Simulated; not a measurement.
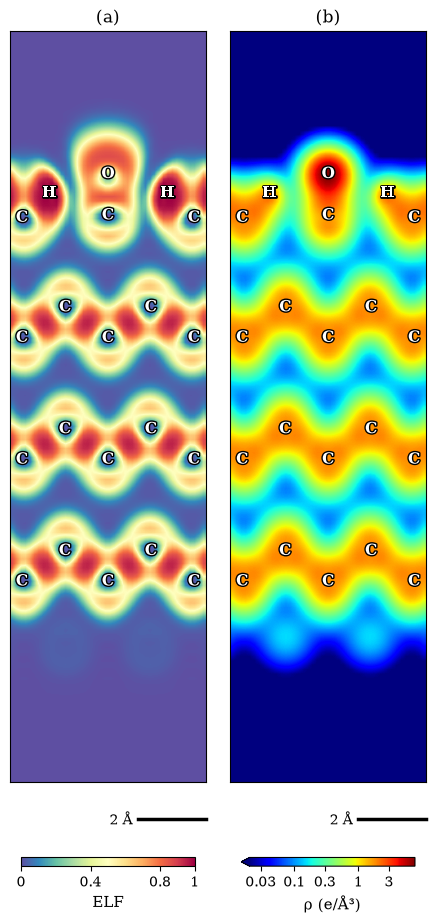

Figure. H2C56O7 (slab). (a) electron localisation function; (b) valence electron density on the (100) plane of the calculation cell, a cut from vacuum to vacuum.

Computed with an electronic-structure code, DFT PBE, scalar-relativistic, plane waves, PAW.

In a PAW calculation such maps are meaningful between the atoms, not at the nuclei.

H2C56O7 (slab), 65 atoms, a = 5.04 Å, b = 5.04 Å, c = 29.09 Å, α = 90.00°, β = 90.00°, γ = 90.00°.

Describe what can be read from this map.

Answer.
- Atoms in the plane: C, O and H.
- C–H (1.07 Å): ρ at the midpoint is about 2.1 e/Å³; the ELF climbs to about 1 towards the hydrogen, as it does in any bond to H; a covalent bond by its length.
- C–O (1.21 Å): ρ at the midpoint is about 3.3 e/Å³; the ELF peaks at about 0.85 between the atoms (inside overlapping PAW spheres, so only a guide); a multiple bond.
- C–C (1.54 Å): ρ is about 1.6 e/Å³ halfway; the ELF peaks at about 0.95 between the atoms: a covalent bond.
- C–C (1.54 Å): the density is about 1.6 e/Å³ at the midpoint; the ELF peaks at about 0.95 between the atoms, as expected for a shared electron pair.
- The density dies away to nearly zero in the vacuum.
- The ELF also peaks beside O, away from the bonds: lone-pair regions.

Metal or insulator at this level of theory?

Answer. It is gapped, with a Kohn–Sham gap of 1.6 eV on the k-point mesh (the band edges may lie off the mesh, which would make the gap smaller).

The PBE relaxation behind this (65 atoms in its input) took 75 s of wall time on 8 threads of AMD EPYC 9R14 (Zen 4), with a peak memory of 5.7 GiB. Command: `dft run input.yaml --threads 8 --pin off --max-ram 28672MiB --backend cpu --events-out ev --progress --plain --runs-dir out`. The host was shared, so the time is rough. The program was a development build.
